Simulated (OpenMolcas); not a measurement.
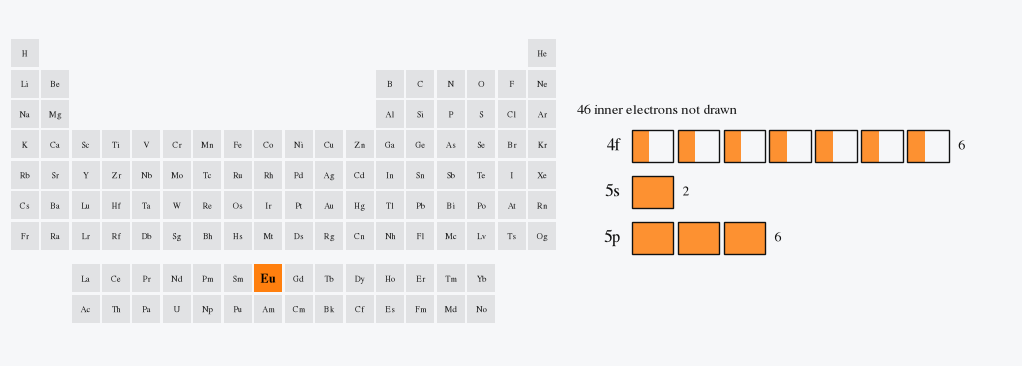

Left, the place of europium in the periodic table; right, the outer shells of the leading configuration of the lowest level: a box for each of the 2l + 1 orbitals, shaded by the share of the shell that is filled, with the electron count at the right.

**Multiconfigurational calculation for Eu³⁺ complex (part 1 of 2)**

- system: Eu³⁺ with 6 ligands (O; octahedron, 2.4 Å), neutralised by 6 outer point charges of +1.5 e, whose field is part of the energies.
- method: state-averaged CASSCF, active space 6 electrons in the shell 4f, basis ANO-RCC-VDZP on the metal and ANO-RCC-VDZP on the ligands, DKH2 scalar Hamiltonian, spin-orbit coupling by RASSI with atomic mean-field integrals (OpenMolcas)

## Input file
```
&GATEWAY
Coord
7

Eu 0.0 0.0 0.0
O 2.400000 0.000000 0.000000
O 0.000000 2.400000 0.000000
O -2.400000 0.000000 0.000000
O 0.000000 -2.400000 0.000000
O 0.000000 0.000000 2.400000
O 0.000000 0.000000 -2.400000
Basis=Eu.ANO-RCC-VDZP,O.ANO-RCC-VDZP
Group=XYZ
NoMove
AngMom=0.0 0.0 0.0
AMFI
RICD
XField
3 Angstrom 0
5.600000 0.000000 0.000000 1.500000
0.000000 5.600000 0.000000 1.500000
0.000000 0.000000 5.600000 1.500000
&SEWARD
&RASSCF
FileOrb=start.orb
Symmetry=1
Spin=7
nActEl=6 0 0
Inactive=30 27
Ras2=0 7
CIRoot=7 7 1
SDav=7
CIMx=300
Iter=150 100
PrWF=0.3
OrbListing=Nothing
MaxOrb=0
LevShft=1.0
>>> COPY $Project.JobIph JOB001
&RASSCF
FileOrb=start.orb
Symmetry=1
Spin=5
nActEl=6 0 0
Inactive=30 27
Ras2=0 7
CIRoot=140 140 1
SDav=140
CIMx=300
Iter=150 100
PrWF=0.3
OrbListing=Nothing
MaxOrb=0
CIOnly
LevShft=1.0
>>> COPY $Project.JobIph JOB002
&RASSCF
FileOrb=start.orb
Symmetry=1
Spin=3
nActEl=6 0 0
Inactive=30 27
Ras2=0 7
CIRoot=162 162 1
SDav=588
CIMx=300
Iter=150 100
PrWF=0.3
OrbListing=Nothing
MaxOrb=0
CIOnly
LevShft=1.0
>>> COPY $Project.JobIph JOB003
&RASSI
NrOfJobIphs=3 7 77 3
1 2 3 4 5 6 7
1 2 3 4 5 6 7 8 9 10 11 12 13 14 15 16 17 18 19 20 21 22 23 24 25 26 27
28 29 30 31 32 33 34 35 36 37 38 39 40 41 42 43 44 45 46 47 48 49 50 51
52 53 54 55 56 57 58 59 60 61 62 63 64 65 66 67 68 69 70 71 72 73 74 75
76 77
1 2 3
IphNames
JOB001
JOB002
JOB003
EJob
SpinOrbit
DIPRint=1.0
SOCoupling=1000.0
Subsets=2
Property=9
'ANGMOM' 1 'ANGMOM' 2 'ANGMOM' 3 'MLTPL  1' 1 'MLTPL  1' 2 'MLTPL  1' 3
'AMFI' 1 'AMFI' 2 'AMFI' 3
SOProperty=3
'ANGMOM' 1 'ANGMOM' 2 'ANGMOM' 3
```

The file start.orb holds starting orbitals from an earlier step. A driver script formed the levels outside the program, from RASSI's spin-orbit matrix and the active-space energies, averaged over the components of each term or state.

Hardware: 1 thread of Arm Neoverse V1, 24 GiB of memory available, shared host.

Launched with:
```bash
OMP_NUM_THREADS=1 MOLCAS_MEM=2457 MOLCAS_PROJECT=a pymolcas a.inp > a.log  # once for each step of the input, in one work folder
```

## The program's output (extracts)
```
--- SEWARD ---
Basis set label: EU.ANO-RCC...7S6P4D2F1G.

      Electronic valence basis set:
      ------------------
      Associated Effective Charge  63.000000 au
      Associated Actual Charge     63.000000 au
      Nuclear Model: Point charge

      Shell  nPrim  nBasis  Cartesian Spherical Contaminant
         s      25       7        X
         p      22       6        X
         d      15       4                 X
         f      11       2                 X
         g       4       1                 X
                  Relativistic Douglas-Kroll-Hess integrals:
                    - DKH order of Hamiltonian: 2
                    - DKH order of Properties : 0
                  Atomic mean-field integrals
--- RASSCF ---
Wave function specifications:
      -----------------------------

      Number of closed shell electrons         114
      Number of electrons in active shells       6
      Max number of holes in RAS1 space          0
      Max nr of electrons in RAS3 space          0
      Number of inactive orbitals               57
      Number of active orbitals                  7
      Number of secondary orbitals              88
      Spin quantum number                      3.0
      State symmetry                             1
Orbital specifications:
      -----------------------

      Symmetry species                           1   2
                                                ag  au
      Frozen orbitals                            0   0
      Inactive orbitals                         30  27
      Active orbitals                            0   7
      RAS1 orbitals                              0   0
      RAS2 orbitals                              0   7
      RAS3 orbitals                              0   0
      Secondary orbitals                        48  40
      Deleted orbitals                           0   0
      Number of basis functions                 78  74
      Number of CSFs                             7
      Number of root(s) required                 7
      Iter CI   SX   CI       RASSCF       Energy    max ROT     max BLB   max BLB  Level Ln srch  Step   QN
          iter iter root      energy       change     param      element    value   shift minimum  type update
 Nr of preliminary CI iterations:   1
      Total energies have been shifted. Add               -11000.00 au
        1   1    9    0  -283.56650387    0.00E+00  -8.86E-02   17  51 2 -6.53E-01*  1.28   0.00    SX    NO
        2   1   11    0  -285.96168424   -2.40E+00* -7.94E-02   15  49 2 -3.59E-01*  0.79   0.00    SX    NO
        3   1   12    0  -286.72387187   -7.62E-01* -3.57E-02   27  69 2 -1.03E-01*  0.59   0.00    SX    NO
        4   1   12    0  -286.83463877   -1.11E-01* -2.10E-02   14  48 2  6.53E-02*  0.56   0.00    SX    NO
        5   1   11    0  -286.86924288   -3.46E-02* -2.51E-02   27  44 2 -3.50E-02*  0.57   2.50    LS   YES
        6   1   11    0  -286.88847897   -1.92E-02* -1.96E-02   27  70 1 -3.30E-02*  0.57   1.30    QN   YES
        7   1   11    0  -286.89696797   -8.49E-03*  1.87E-02   17  52 1 -1.92E-02*  0.56   1.54    QN   YES
        8   1   10    0  -286.90071202   -3.74E-03*  8.02E-03   18  45 1 -6.92E-03*  0.56   1.45    LS   YES
        9   1   10    0  -286.90110864   -3.97E-04* -2.73E-03   19  31 1  6.19E-03*  0.56   1.05    QN   YES
       10   1   10    0  -286.90164362   -5.35E-04*  2.18E-03   20  42 2  3.35E-03*  0.56   1.81    LS   YES
       11   1    9    0  -286.90177843   -1.35E-04*  1.53E-03   17  52 1  3.12E-03*  0.56   1.02    QN   YES
       12   1    9    0  -286.90186603   -8.76E-05* -1.55E-03   30  33 1  1.34E-03*  0.56   1.55    QN   YES
       13   1    8    0  -286.90189399   -2.80E-05*  1.66E-04   11  47 1  5.30E-04*  0.56   0.94    QN   YES
       14   1    7    0  -286.90189583   -1.85E-06*  1.20E-04   30  33 1  1.95E-04*  0.56   1.26    QN   YES
       15   1    6    0  -286.90189614   -3.04E-07* -4.62E-05   30  33 1  6.54E-05   0.56   1.27    QN   YES
       16   1    5    0  -286.90189615   -1.27E-08* -6.92E-05   30  33 1  1.57E-05   0.56   2.50    LS   YES
       17   1    7    0  -286.90189612    3.35E-08*  4.30E-05    8  46 2  6.77E-05   0.56   0.11    LS   YES
       18   1    6    0  -286.90189615   -3.10E-08* -1.54E-05    8  46 2  2.42E-05   0.56   1.41    QN   YES
       19   1    5    0  -286.90189615   -4.53E-09  -2.09E-06   27  69 2 -5.69E-06   0.56   1.15    QN   YES
      Convergence after 19 iterations
       20   1    5    0  -286.90189615   -3.42E-10  -2.09E-06   30  33 1  2.30E-06   0.56   1.15    QN   YES
      Natural orbitals and occupation numbers for root  1
      sym 2:   1.000000   1.000000   1.000000   1.000000   1.000000   1.000000  -0.000000
      Natural orbitals and occupation numbers for root  2
      sym 2:   1.000000   1.000000   0.000000   1.000000   1.000000   1.000000   1.000000
      Natural orbitals and occupation numbers for root  3
      sym 2:   1.000000   1.000000   1.000000   0.000000   1.000000   1.000000   1.000000
::    RASSCF root number  1 Total energy: -11286.90317408
::    RASSCF root number  2 Total energy: -11286.90317408
::    RASSCF root number  3 Total energy: -11286.90317408
::    RASSCF root number  4 Total energy: -11286.90109680
::    RASSCF root number  5 Total energy: -11286.90109680
::    RASSCF root number  6 Total energy: -11286.90109680
::    RASSCF root number  7 Total energy: -11286.90046045
--- RASSCF ---
Wave function specifications:
      -----------------------------

      Number of closed shell electrons         114
      Number of electrons in active shells       6
      Max number of holes in RAS1 space          0
      Max nr of electrons in RAS3 space          0
      Number of inactive orbitals               57
      Number of active orbitals                  7
      Number of secondary orbitals              88
      Spin quantum number                      2.0
      State symmetry                             1
Orbital specifications:
      -----------------------

      Symmetry species                           1   2
                                                ag  au
      Frozen orbitals                            0   0
      Inactive orbitals                         30  27
      Active orbitals                            0   7
      RAS1 orbitals                              0   0
      RAS2 orbitals                              0   7
      RAS3 orbitals                              0   0
      Secondary orbitals                        48  40
      Deleted orbitals                           0   0
      Number of basis functions                 78  74
      Number of CSFs                           140
      Number of root(s) required               140
      Iter CI   SX   CI       RASSCF       Energy    max ROT     max BLB   max BLB  Level Ln srch  Step   QN
          iter iter root      energy       change     param      element    value   shift minimum  type update
 Nr of preliminary CI iterations:   1
        1   1    0    0-11286.67946289    0.00E+00   0.00E+00   33  40 2 -1.80E-02*  0.00   0.00    SX    NO
      Natural orbitals and occupation numbers for root  1
      sym 2:   0.898480   0.912477   0.792469   0.815085   0.896141   0.932755   0.752592
      Natural orbitals and occupation numbers for root  2
      sym 2:   0.792428   0.911341   0.898410   0.815039   0.897937   0.932407   0.752439
      Natural orbitals and occupation numbers for root  3
      sym 2:   0.918540   0.881514   0.761916   0.761830   0.844011   0.918750   0.913438
::    RASSCF root number  1 Total energy: -11286.79201026
::    RASSCF root number  2 Total energy: -11286.79201026
::    RASSCF root number  3 Total energy: -11286.79201026
::    RASSCF root number  4 Total energy: -11286.79146367
::    RASSCF root number  5 Total energy: -11286.79146367
::    RASSCF root number  6 Total energy: -11286.77728270
::    RASSCF root number  7 Total energy: -11286.77728270
::    RASSCF root number  8 Total energy: -11286.77728270
::    RASSCF root number  9 Total energy: -11286.77713153
::    RASSCF root number 10 Total energy: -11286.77713153
::    RASSCF root number 11 Total energy: -11286.77674116
::    RASSCF root number 12 Total energy: -11286.77674116
::    RASSCF root number 13 Total energy: -11286.77674116
::    RASSCF root number 14 Total energy: -11286.77582950
::    RASSCF root number 15 Total energy: -11286.77582950
::    RASSCF root number 16 Total energy: -11286.77582950
::    RASSCF root number 17 Total energy: -11286.77459941
::    RASSCF root number 18 Total energy: -11286.77459941
::    RASSCF root number 19 Total energy: -11286.77449239
::    RASSCF root number 20 Total energy: -11286.77449239
::    RASSCF root number 21 Total energy: -11286.77449239
::    RASSCF root number 22 Total energy: -11286.77432751
::    RASSCF root number 23 Total energy: -11286.77063989
::    RASSCF root number 24 Total energy: -11286.77049984
::    RASSCF root number 25 Total energy: -11286.77049984
::    RASSCF root number 26 Total energy: -11286.77049984
::    RASSCF root number 27 Total energy: -11286.77037253
::    RASSCF root number 28 Total energy: -11286.77037253
::    RASSCF root number 29 Total energy: -11286.76925637
::    RASSCF root number 30 Total energy: -11286.76925637
--- RASSCF ---
Wave function specifications:
      -----------------------------

      Number of closed shell electrons         114
      Number of electrons in active shells       6
      Max number of holes in RAS1 space          0
      Max nr of electrons in RAS3 space          0
      Number of inactive orbitals               57
      Number of active orbitals                  7
      Number of secondary orbitals              88
      Spin quantum number                      1.0
      State symmetry                             1
Orbital specifications:
      -----------------------

      Symmetry species                           1   2
                                                ag  au
      Frozen orbitals                            0   0
      Inactive orbitals                         30  27
      Active orbitals                            0   7
      RAS1 orbitals                              0   0
      RAS2 orbitals                              0   7
      RAS3 orbitals                              0   0
      Secondary orbitals                        48  40
      Deleted orbitals                           0   0
      Number of basis functions                 78  74
      Number of CSFs                           588
      Number of root(s) required               162
      Iter CI   SX   CI       RASSCF       Energy    max ROT     max BLB   max BLB  Level Ln srch  Step   QN
          iter iter root      energy       change     param      element    value   shift minimum  type update
 Nr of preliminary CI iterations:   1
        1   1    0    0-11286.67198078    0.00E+00   0.00E+00   33  40 2 -1.95E-02*  0.00   0.00    SX    NO
      Natural orbitals and occupation numbers for root  1
      sym 2:   0.909909   0.808311   0.819692   0.818512   0.908624   0.907829   0.827123
      Natural orbitals and occupation numbers for root  2
      sym 2:   0.909936   0.807985   0.818471   0.819774   0.908650   0.907770   0.827414
      Natural orbitals and occupation numbers for root  3
      sym 2:   0.908061   0.810709   0.824556   0.819815   0.909579   0.908761   0.818518
::    RASSCF root number  1 Total energy: -11286.69878315
::    RASSCF root number  2 Total energy: -11286.69878315
::    RASSCF root number  3 Total energy: -11286.69878315
::    RASSCF root number  4 Total energy: -11286.69384932
::    RASSCF root number  5 Total energy: -11286.69381836
::    RASSCF root number  6 Total energy: -11286.69381836
::    RASSCF root number  7 Total energy: -11286.69381836
::    RASSCF root number  8 Total energy: -11286.69380969
::    RASSCF root number  9 Total energy: -11286.69380969
::    RASSCF root number 10 Total energy: -11286.69380969
::    RASSCF root number 11 Total energy: -11286.69370359
::    RASSCF root number 12 Total energy: -11286.69370359
::    RASSCF root number 13 Total energy: -11286.69369690
::    RASSCF root number 14 Total energy: -11286.69369690
::    RASSCF root number 15 Total energy: -11286.69369690
::    RASSCF root number 16 Total energy: -11286.69348852
::    RASSCF root number 17 Total energy: -11286.69348852
::    RASSCF root number 18 Total energy: -11286.69348852
::    RASSCF root number 19 Total energy: -11286.69301753
::    RASSCF root number 20 Total energy: -11286.69301753
::    RASSCF root number 21 Total energy: -11286.69301753
::    RASSCF root number 22 Total energy: -11286.69289443
::    RASSCF root number 23 Total energy: -11286.69289443
::    RASSCF root number 24 Total energy: -11286.69281283
::    RASSCF root number 25 Total energy: -11286.69281283
::    RASSCF root number 26 Total energy: -11286.69281283
::    RASSCF root number 27 Total energy: -11286.68960394
::    RASSCF root number 28 Total energy: -11286.68952854
::    RASSCF root number 29 Total energy: -11286.68952854
::    RASSCF root number 30 Total energy: -11286.68952854
```

(Continued in part 2.) Outcome of the run: converged.

Time and hardware: the OpenMolcas run behind this (7 atoms in its input) needed 98 s of wall time on one thread of Arm Neoverse V1. The machine was shared with other jobs.
